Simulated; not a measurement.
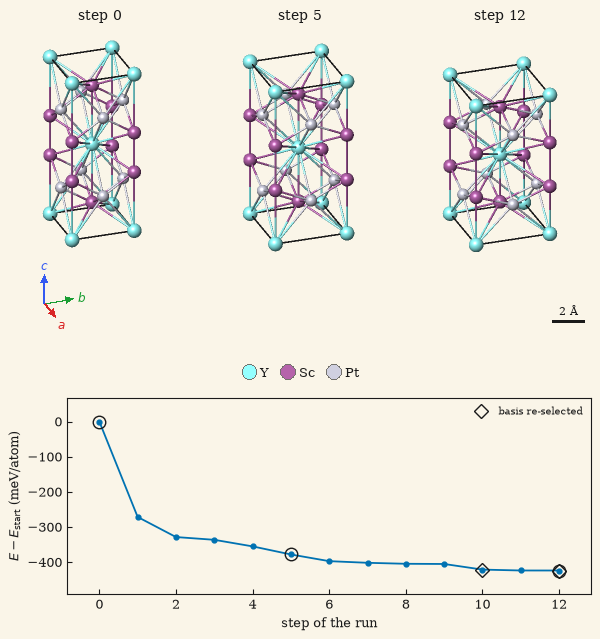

Frames of a relaxation of a crystal of YSc₂Pt₂ (built on the ThCr2Si2 type) (coarse preliminary run), marked on the history of the run. A ball-and-stick model of the conventional cell (2 times the calculation's cell), seen from a free direction. Lengths and directions refer to the drawn axes.

Case: ThCr2Si2 type (I4/mmm, No. 139).

These are results of an electronic-structure code, DFT PBE, scalar-relativistic, plane waves, PAW, not measurements.

Input file:
```yaml
crystal:
  lattice:
    - [-2.0753767871, 2.0753767871, 5.4452955304]
    - [2.0753767871, -2.0753767871, 5.4452955304]
    - [2.0753767871, 2.0753767871, -5.4452955304]
  atoms:
    - { symbol: "Y", position: [0.0, 0.0, 0.0] }
    - { symbol: Sc, position: [0.626, 0.626, 0.0] }
    - { symbol: Sc, position: [0.374, 0.374, 0.0] }
    - { symbol: Pt, position: [0.25, 0.75, 0.5] }
    - { symbol: Pt, position: [0.75, 0.25, 0.5] }
basis:
  ecutwfc: 420
kpoints:
  mp_grid: { grid: [6, 6, 6] }
hamiltonian:
  xc: pbe
scf:
  occupations: { method: gaussian, width: 0.1 }
  lower_state_search: "off"
output:
  forces: true
  stress: true
  eigenvalues: true
relax:
  adjacent_minimum: "off"
  f_tol: 0.04
  max_steps: 70
  cell: { stress_tol: 0.4 }
```

Run as
```bash
dft run input.yaml --threads 1 --pin off --max-ram 2560MiB --backend cpu --events-out ev --progress --plain --runs-dir out
```

What happens along the run?

Answer. The largest moves relative to the cell, 0.30 Å, are those of Sc2 and Sc3. Sc3 goes along −c. Y and Pt stay in place. Cell: a = b 4.151 → 4.925 Å (+18.6 %), c 10.891 → 9.656 Å (−11.3 %). Volume +24.8 %. Some distances before and after: Y1–Sc2 4.073 → 3.308 Å, Y1–Sc2 (another image) 3.240 → 3.799 Å, Sc2–Sc3 2.744 → 3.040 Å, Sc2–Pt4 2.476 → 2.620 Å. The space group stays I4/mmm (No. 139). The energy falls by 424 meV per atom in 10 accepted moves (12 points after the start). The largest force component goes from 1.8 to 0.036 eV/Å. Pressure: 26.80 GPa at the start and 0.31 GPa at the end. At 2 points the geometry stayed and the basis and grid were re-selected for the new cell (energy shift of 16.0 meV per atom at most each time). Cost: 97 s on 1 thread of Arm Neoverse V2 (shared host), peak memory 0.47 GiB. Energy changes below include the shifts from bases selected anew. From step 0 to 5: Sc atoms move most (0.22 Å), volume +28.7 %, energy −378 meV per atom. From step 5 to 12: Sc atoms move most (0.10 Å), volume −3.0 %, energy −45.6 meV per atom.

```csv
step,"E − E(0), meV/atom","largest force component, eV/Å","pressure, GPa","volume, Å³/atom",note
0,0.00,1.7606,26.80,18.763,
1,-271.42,0.6945,5.65,21.628,
2,-328.57,0.0198,0.56,23.611,
3,-336.41,0.1008,-0.41,23.935,
4,-355.13,0.2369,-1.11,24.139,
5,-378.15,0.3968,-1.73,24.140,
6,-397.16,0.3759,-2.51,23.952,
7,-401.85,0.0405,0.29,22.967,
8,-404.65,0.0090,0.55,23.200,
9,-405.21,0.0201,-0.03,23.272,
10,-421.20,0.0225,1.25,23.272,"same geometry, new basis"
11,-423.73,0.0357,0.31,23.417,
12,-423.76,0.0358,0.31,23.417,"same geometry, new basis"
```
